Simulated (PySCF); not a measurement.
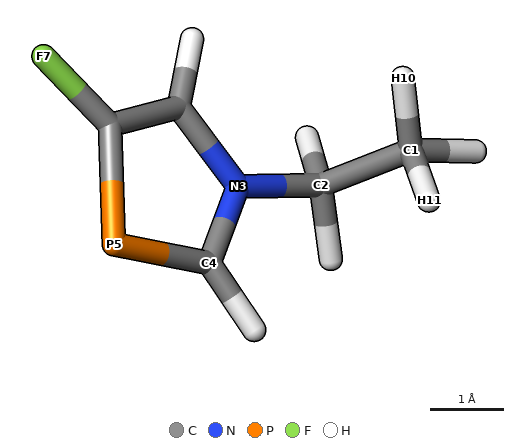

C5H7FNP, before the relaxation. The picture is a stick view, seen at a tilt.

The start comes from GFN2-xTB. Its atoms were then displaced at random by about 0.01 Å.

These are results of PBE0-D3(BJ)/def2-SVP geometry optimisation, gas phase in PySCF 2.14.0, density-fitted response routines, not measurements.

```xyz
15

C    -1.9000   -0.2717    0.5469
C    -1.0181   -0.3286   -0.6856
N     0.3043    0.1186   -0.3820
C     0.7503    1.4121   -0.4554
P     2.3228    1.7069    0.0601
C     2.4248   -0.0075    0.4142
F     3.5304   -0.6267    0.9125
C     1.2990   -0.6899    0.1200
H    -2.9216   -0.5817    0.3065
H    -1.5342   -0.8732    1.3536
H    -1.9901    0.7755    0.9113
H    -1.4046    0.3082   -1.4756
H    -0.9895   -1.3438   -1.0560
H     0.0077    2.1433   -0.8234
H     1.1034   -1.7589    0.2457
```

**Predict the outcome.**

The atom that moves furthest after the best rigid fit is H14 (0.096 Å). Largest moves by element: H 0.096 Å, P 0.066 Å, C 0.048 Å, N 0.034 Å, F 0.025 Å. Near-neighbour distances that change, for instance: C4–P5 1.681 → 1.729 Å, C6–F7 1.362 → 1.330 Å, C1–H10 1.071 → 1.100 Å, C2–N3 1.429 → 1.453 Å. Among the angles between lasting bonds that change: C4–N3–C8 109.8° → 113.5°, H9–C1–H11 105.2° → 108.3°, N3–C4–H14 115.1° → 118.1°. Over 7 geometry steps the energy falls by 16.3 kJ/mol.

The structure at the end:

```xyz
15

C    -1.9241   -0.2841    0.5588
C    -1.0251   -0.2974   -0.6650
N     0.3304    0.1406   -0.3767
C     0.7468    1.4237   -0.5022
P     2.3713    1.7136    0.0153
C     2.4401   -0.0154    0.4236
F     3.5106   -0.6230    0.9271
C     1.2789   -0.6924    0.1529
H    -2.9375   -0.6193    0.2924
H    -1.5367   -0.9524    1.3418
H    -1.9950    0.7291    0.9813
H    -1.4224    0.3634   -1.4494
H    -0.9694   -1.3072   -1.0999
H     0.0464    2.1544   -0.9100
H     1.0703   -1.7509    0.3027
```

After the run, drawn alike:

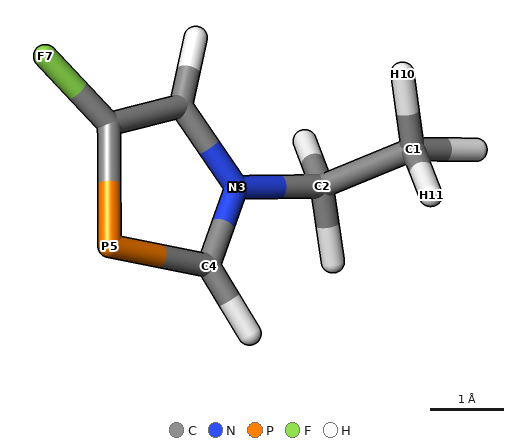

Cost: the PBE0-D3(BJ)/def2-SVP geometry optimisation behind this (15 atoms in its input) needed 2.4 min on one thread of Arm Neoverse N1, with a peak memory of 0.6 GiB. The host was shared, so the time is rough.
